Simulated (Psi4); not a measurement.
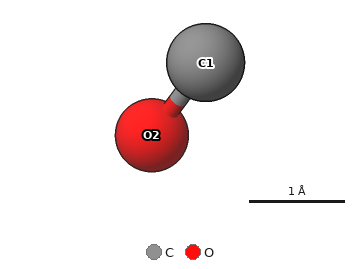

Fig. 1: The structure (ball-and-stick view, seen at an oblique angle; atoms are numbered from 1 in the order of the input).

**CO: polarizability calculation**

System: CO, SMILES [C-]#[O+].
Method: HF/3ZaPa-NR, RHF (Psi4 1.11).

The geometry comes from this level: PBE0-D4/def2-TZVP.

## The input (co.in)
```
memory 1.6 GB

molecule {
  C      0.479900    -0.155100     0.247200
  O     -0.479900     0.155100    -0.247200
  symmetry c1
}

set basis 3ZaPa-NR
set puream true
set scf_type pk

properties("hf", properties=['dipole_polarizabilities'])
print_variables()
```

Hardware: 1 thread of Intel Xeon @ 2.90GHz (Ice Lake), 16 GiB of memory available, shared host.

Command:
```bash
psi4 -i co.in -o co.out -n 1
```

## The program's output
```
Psi4 1.11 release

   => Loading Basis Set <=

    Name: 3ZAPA-NR
    Role: ORBITAL
    Keyword: BASIS

         ---------------------------------------------------------
                                   SCF
                              RHF Reference
                        1 Threads,   1525 MiB Core
         ---------------------------------------------------------

  ==> Geometry <==

    Molecular point group: c1
    Full point group: C_inf_v

    Geometry (in Angstrom), charge = 0, multiplicity = 1:

       Center              X                  Y                   Z               Mass
    ------------   -----------------  -----------------  -----------------  -----------------
         C           -0.000000000000    -0.000000000000     0.641815696848    12.000000000000
         O            0.000000000000     0.000000000000    -0.481514815512    15.994914619570

  Running in c1 symmetry.

  Rotational constants: A = ************  B =      1.94849  C =      1.94849 [cm^-1]
  Rotational constants: A = ************  B =  58414.15024  C =  58414.15024 [MHz]
  Nuclear repulsion =   22.611783293223233

  Charge       = 0
  Multiplicity = 1
  Electrons    = 14
  Nalpha       = 7
  Nbeta        = 7

  ==> Algorithm <==

  SCF Algorithm Type is PK.
  DIIS enabled.
  MOM disabled.
  Fractional occupation disabled.
  Guess Type is SAD.
  Energy threshold   = 1.00e-06
  Density threshold  = 1.00e-06
  Integral threshold = 1.00e-12

  ==> Primary Basis <==

  Basis Set: 3ZAPA-NR
    Blend: 3ZAPA-NR
    Number of shells: 26
    Number of basis functions: 78
    Number of Cartesian functions: 90
    Spherical Harmonics?: true
    Max angular momentum: 3

  ==> Integral Setup <==

  Using in-core PK algorithm.
   Calculation information:
      Number of atoms:                   2
      Number of AO shells:              26
      Number of primitives:             65
      Number of atomic orbitals:        90
      Number of basis functions:        78

      Integral cutoff                 1.00e-12
      Number of threads:                 1

  Performing in-core PK
  Using 9495642 doubles for integral storage.
  We computed 61776 shell quartets total.
  Whereas there are 61776 unique shell quartets.

  ==> DiskJK: Disk-Based J/K Matrices <==

    J tasked:                  Yes
    K tasked:                  Yes
    wK tasked:                  No
    Memory [MiB]:             1144
    Schwarz Cutoff:          1E-12

  Minimum eigenvalue in the overlap matrix is 5.2657046382E-04.
  Reciprocal condition number of the overlap matrix is 9.1715567544E-05.
    Using symmetric orthogonalization.

  ==> Pre-Iterations <==

  SCF Guess: Superposition of Atomic Densities via on-the-fly atomic UHF (no occupation information).

   -------------------------
    Irrep   Nso     Nmo
   -------------------------
     A         78      78
   -------------------------
    Total      78      78
   -------------------------

  ==> Iterations <==

                        Total Energy        Delta E     RMS |[F,P]|

   @RHF iter SAD:  -111.89200003760737   -1.11892e+02   0.00000e+00
   @RHF iter   1:  -112.76155317142069   -8.69553e-01   3.60662e-03 DIIS/ADIIS
   @RHF iter   2:  -112.77070150638298   -9.14833e-03   2.92661e-03 DIIS/ADIIS
   @RHF iter   3:  -112.78757845757896   -1.68770e-02   2.13610e-04 DIIS/ADIIS
   @RHF iter   4:  -112.78771069249599   -1.32235e-04   2.37745e-05 DIIS
   @RHF iter   5:  -112.78771308238818   -2.38989e-06   4.03259e-06 DIIS
   @RHF iter   6:  -112.78771319434493   -1.11957e-07   6.38933e-07 DIIS
  Energy and wave function converged.

  ==> Post-Iterations <==

    Orbital Energies [Eh]
    ---------------------

    Doubly Occupied:

       1A    -20.665290     2A    -11.359192     3A     -1.525758
       4A     -0.805274     5A     -0.642812     6A     -0.642812
       7A     -0.554520

    Virtual:

       8A      0.078978     9A      0.078978    10A      0.081341
      11A      0.104963    12A      0.168676    13A      0.168676
      14A      0.192310    15A      0.213667    16A      0.213667
      17A      0.304705    18A      0.316950    19A      0.316950
      20A      0.436104    21A      0.453913    22A      0.453913
      23A      0.640439    24A      0.658105    25A      0.658105
      26A      0.703299    27A      0.705427    28A      0.705427
      29A      0.801305    30A      0.837670    31A      0.837670
      32A      1.103864    33A      1.130596    34A      1.130596
      35A      1.225071    36A      1.225071    37A      1.394917
      38A      1.407650    39A      1.407650    40A      1.656831
      41A      2.074953    42A      2.207004    43A      2.207004
      44A      2.383387    45A      2.383387    46A      2.912040
      47A      3.084164    48A      3.084164    49A      3.142772
      50A      3.142772    51A      3.307007    52A      3.307007
      53A      3.318798    54A      3.620102    55A      3.620102
      56A      3.772436    57A      3.772436    58A      3.883653
      59A      3.928973    60A      3.928973    61A      4.427853
      62A      4.813050    63A      4.813050    64A      5.171059
      65A      5.740567    66A      5.740567    67A      6.179212
      68A      6.179212    69A      6.996153    70A      7.101499
      71A      7.101499    72A      7.369157    73A      7.369157
      74A      7.705136    75A      7.705136    76A      7.963426
      77A      9.955489    78A     14.932987

    Final Occupation by Irrep:
              A
    DOCC [     7 ]
    NA   [     7 ]
    NB   [     7 ]

  @RHF Final Energy:  -112.78771319434493

   => Energetics <=

    Nuclear Repulsion Energy =             22.6117832932232332
    One-Electron Energy =                -198.4076971972930892
    Two-Electron Energy =                  63.0082007097249246
    Total Energy =                       -112.7877131943449456

Computation Completed

Properties will be evaluated at   0.000000,   0.000000,   0.000000 [a0]

Properties computed using the HF density matrix

 Multipole Moments:

 ------------------------------------------------------------------------------------
     Multipole            Electronic (a.u.)      Nuclear  (a.u.)        Total (a.u.)
 ------------------------------------------------------------------------------------

 L = 1.  Multiply by 2.5417464519 to convert [e a0] to [Debye]
 Dipole X            :         -0.0000000            0.0000000           -0.0000000
 Dipole Y            :          0.0000000            0.0000000            0.0000000
 Dipole Z            :          0.0954466           -0.0023137            0.0931330
 Magnitude           :                                                    0.0931330

 ------------------------------------------------------------------------------------

         ---------------------------------------------------------
                       CPSCF Linear Response Solver
         ---------------------------------------------------------

   ==> Requested Responses <==

    Dipole polarizabilities

   ==> Coupled-Perturbed RHF Solver <==

    Maxiter             =         100
    Convergence         =   1.000E-06
    Number of equations =           3
   -----------------------------------------------------
     Iter   Residual RMS      Max RMS  Remain  Time [s]
   -----------------------------------------------------
    Guess      2.145e+00    2.297e+00       3         0
        1      7.905e-01    1.112e+00       3         0
        2      1.715e-01    2.697e-01       3         0
        3      4.864e-02    5.730e-02       3         0
        4      9.829e-03    1.128e-02       3         0
        5      1.620e-03    2.510e-03       3         0
        6      2.319e-04    4.900e-04       3         1
        7      2.648e-05    4.947e-05       3         1
        8      4.487e-06    8.705e-06       3         1
        9      5.866e-07    1.123e-06       1         1
       10      2.477e-07    1.068e-07       0         1
   -----------------------------------------------------

    Solver has converged.

   ==> Response Properties <==

    => Dipole polarizabilities <=

              X          Y          Z
    ----- ---------- ---------- ----------
      X     11.18260    0.00000    0.00000
      Y      0.00000   11.18260   -0.00000
      Z      0.00000    0.00000   14.33871

	total time  =          3 seconds =       0.05 minutes

  Variable Map:
  ----------------------------------------------------------------------------
  "CURRENT ENERGY"           =>    -112.787713194345
  "CURRENT REFERENCE ENERGY" =>    -112.787713194345
  "DD SOLVATION ENERGY"      =>       0.000000000000
  "DIPOLE POLARIZABILITY XX" =>      11.182599810394
  "DIPOLE POLARIZABILITY XY" =>       0.000000000000
  "DIPOLE POLARIZABILITY XZ" =>       0.000000000000
  "DIPOLE POLARIZABILITY YX" =>       0.000000000000
  "DIPOLE POLARIZABILITY YY" =>      11.182599810394
  "DIPOLE POLARIZABILITY YZ" =>      -0.000000000000
  "DIPOLE POLARIZABILITY ZX" =>       0.000000000000
  "DIPOLE POLARIZABILITY ZY" =>       0.000000000000
  "DIPOLE POLARIZABILITY ZZ" =>      14.338710770772
  "HF KINETIC ENERGY"        =>     112.675676832536
  "HF POTENTIAL ENERGY"      =>    -225.463390026881
  "HF TOTAL ENERGY"          =>    -112.787713194345
  "HF VIRIAL RATIO"          =>       2.000994326060
  "NUCLEAR REPULSION ENERGY" =>      22.611783293223
  "ONE-ELECTRON ENERGY"      =>    -198.407697197293
  "PCM POLARIZATION ENERGY"  =>       0.000000000000
  "PE ENERGY"                =>       0.000000000000
  "SCF ITERATION ENERGY"     =>    -112.787713194345
  "SCF ITERATIONS"           =>       6.000000000000
  "SCF TOTAL ENERGY"         =>    -112.787713194345
  "TWO-ELECTRON ENERGY"      =>      63.008200709725

  Array Variable Map:
  ----------------------------------------------------------------------------
  "HF DIPOLE"                =>      -0.000000000000 ... 0.093132972727 1 by 3
  "SCF DIPOLE"               =>      -0.000000000000 ... 0.093132972727 1 by 3
  "SCF TOTAL ENERGIES"       =>    -111.892000037607 ... -112.787713194345 1 by 7

    Psi4 run time: 0:00:02.79
```

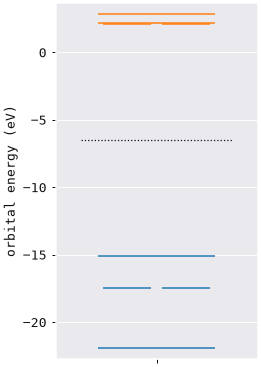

Fig. 2: Orbital energies near the frontier; the dotted line parts filled from empty levels, and levels within 0.02 eV of each other stand side by side. Highest filled −15.09 eV, lowest empty 2.15 eV, 17.24 eV apart.

## Results in brief

| quantity | value |
| --- | --- |
| outcome | converged |
| total energy | −112.787713 hartree |
| basis functions | 78 |
| HOMO | −15.09 eV |
| LUMO | 2.15 eV |
| dipole moment | 0.24 D |
| wall time | 3.9 s |
| peak memory | 0.31 GiB |
